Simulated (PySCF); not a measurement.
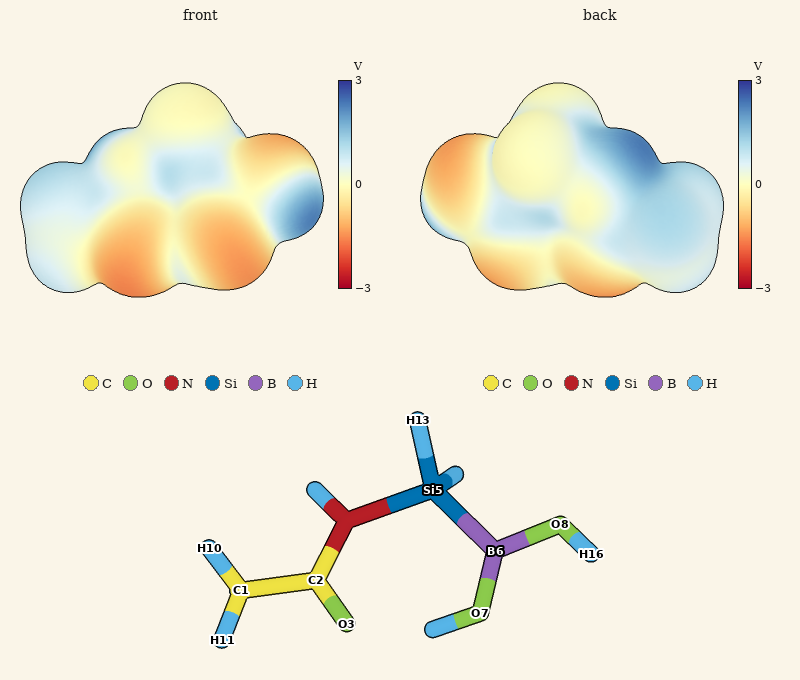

Figure 1: C$_{2}$H$_{8}$BNO$_{3}$Si. The electrostatic potential painted on the density surface at 0.002 e/bohr³, seen from the front and from behind; the colour scale runs from red (negative) to blue (positive). The bare structure is drawn below in the same view.

Geometry: GFN2-xTB.

These are results of PBE0/pcSseg-1, SCF density, gas phase, non-relativistic in PySCF 2.14.0, not measurements.

```
atom    x (Å)    y (Å)    z (Å)
   C  -2.7902  -0.0870  -0.4470
   C  -1.2785  -0.0958  -0.3632
   O  -0.6007  -0.8392  -1.0545
   N  -0.7490   0.7691   0.5203
  Si   0.9693   1.0554   0.9165
   B   2.3029  -0.0001  -0.0898
   O   2.0861  -0.9328  -1.0313
   O   3.5891   0.2832   0.2471
   H  -3.1412   0.9035  -0.7299
   H  -3.2156  -0.3437   0.5211
   H  -3.1171  -0.8108  -1.1882
   H  -1.4287   1.3177   1.0243
   H   0.9406   0.8547   2.3809
   H   1.0324   2.5232   0.7558
   H   1.1493  -1.0968  -1.2342
   H   4.2436  -0.2243  -0.2390
```

**Which sites attract a positive test charge, and which a negative one?**

A positive charge is drawn to the negative regions and a negative charge to the positive ones. The most negative region (about −1.5 V) lies over O3, the most positive (about +2.2 V) over H12 and H16. O3 is a likely acceptor of a hydrogen bond.

**How polar is the molecule by this calculation?**

Its dipole moment is 2.92 D.

Timing: the PBE0/pcSseg-1 NMR shielding run behind this (16 atoms in its input) took 33 s (wall time) on one thread of Arm Neoverse V2, with a peak memory of 0.82 GiB. The host was shared with other jobs.
